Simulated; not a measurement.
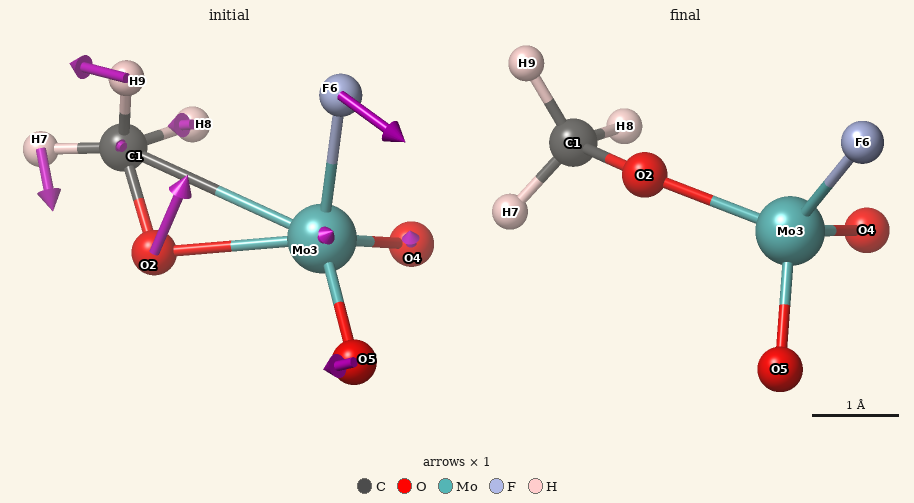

The structure of CH3FMoO3 (coarse preliminary run) before (left) and after (right) a relaxation, at one scale. The purple arrows give the displacements, at their true length.

Style: ball-and-stick. Shown from a free direction.

The start comes from a force field.

The calculation used an electronic-structure code, RKS PBE-D4/def2-SVP.

Input file:
```yaml
crystal:
  periodic: [false, false, false]
  atoms:
    - {symbol: C, position_ang: [0.251100, -1.124500, 0.915300]}
    - {symbol: O, position_ang: [1.063400, -0.490600, -0.017200]}
    - {symbol: Mo, position_ang: [-0.078900, 0.960700, -0.930600]}
    - {symbol: O, position_ang: [-1.157200, 0.201000, -2.062900]}
    - {symbol: O, position_ang: [1.052300, 2.064900, -1.861700]}
    - {symbol: F, position_ang: [-1.033400, 2.018100, 0.455900]}
    - {symbol: H, position_ang: [0.724700, -1.958000, 1.365500]}
    - {symbol: H, position_ang: [-0.684900, -1.387800, 0.380100]}
    - {symbol: H, position_ang: [-0.048700, -0.330100, 1.738600]}
basis:
  gaussian: {orbitals: def2-SVP}
hamiltonian: {xc: pbe, dispersion: d4}
relax: {f_tol: 0.03, max_steps: 200}
```

Command:
```bash
dft run in.yaml --threads 4 --pin off --events-out ev --progress --plain --max-ram 10444MiB
```

> Describe what moved and what it gained.

O2 moves most after the best rigid fit: 1.09 Å. Largest moves by element: O 1.09 Å, F 1.03 Å, H 0.96 Å, Mo 0.25 Å, C 0.13 Å. Some distances before and after: Mo3–H8 2.757 → 3.286 Å, C1–Mo3 2.804 → 3.088 Å, O2–Mo3 2.060 → 1.854 Å, Mo3–O5 1.835 → 1.698 Å. Bond angles that change, for instance: C1–O2–Mo3 107.1° → 141.4°, O2–C1–H8 106.1° → 111.2°, H7–C1–H8 113.3° → 109.4°. Among other motions, groups turn about O2–Mo3 by about 85°, C1–O2 by about 70°. Over 15 accepted moves (17 points after the start) the energy falls by 146.5 kJ/mol. The largest force component goes from 3.4 to 0.02 eV/Å. The line search rejected the trial steps at points 6, 10 of the run, counted from 0. The forces were under the threshold at step 15 (counted from 0), but the run went on from there. The run took 29 s on 4 threads of Arm Neoverse V1, with other jobs on the host.
